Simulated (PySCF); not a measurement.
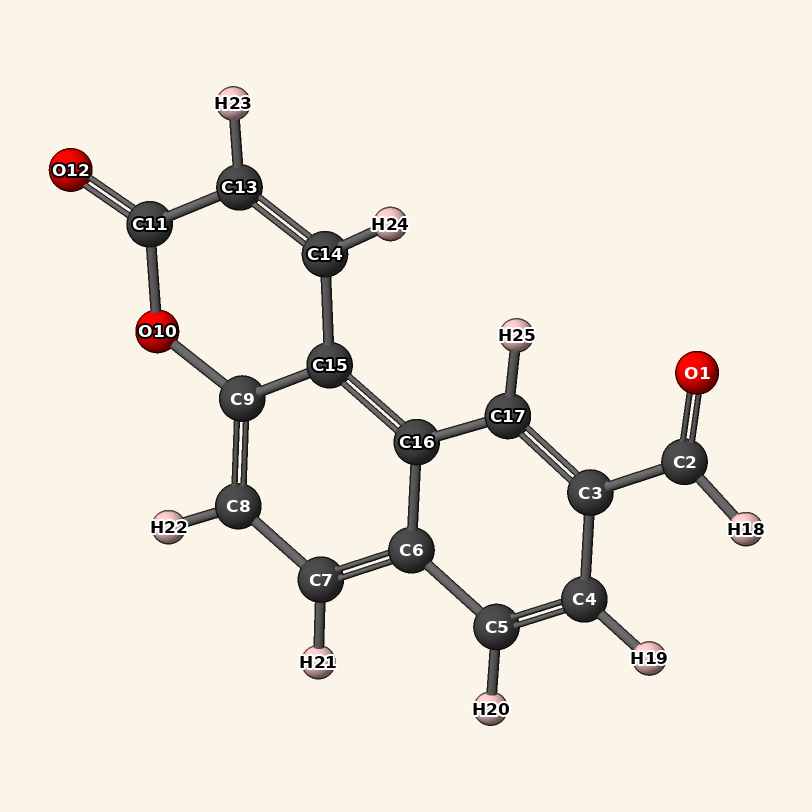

The questions are on isotropic NMR shieldings of the C atoms. Computed geometry: GFN2-xTB optimisation. No frequency run is at hand to confirm it as a minimum. Method: GIAO KT3/pcSseg-1 NMR shielding, non-relativistic, gas phase (PySCF 2.14.0).

List the isotropic NMR shieldings of the C atoms.

| atom | σ (ppm) |
| --- | --- |
| C2 | 5.5 |
| C3 | 58.3 |
| C4 | 62.9 |
| C5 | 60.6 |
| C6 | 59.7 |
| C7 | 58.6 |
| C8 | 69.2 |
| C9 | 33.2 |
| C11 | 34.4 |
| C13 | 70.5 |
| C14 | 54.0 |
| C15 | 73.7 |
| C16 | 63.7 |
| C17 | 69.4 |

The KT3/pcSseg-1 NMR shielding run behind this (25 atoms in its input) took 29 s of wall time on one thread of Arm Neoverse V1, with a peak memory of 0.59 GiB. The host was shared with other jobs, which can slow a run.
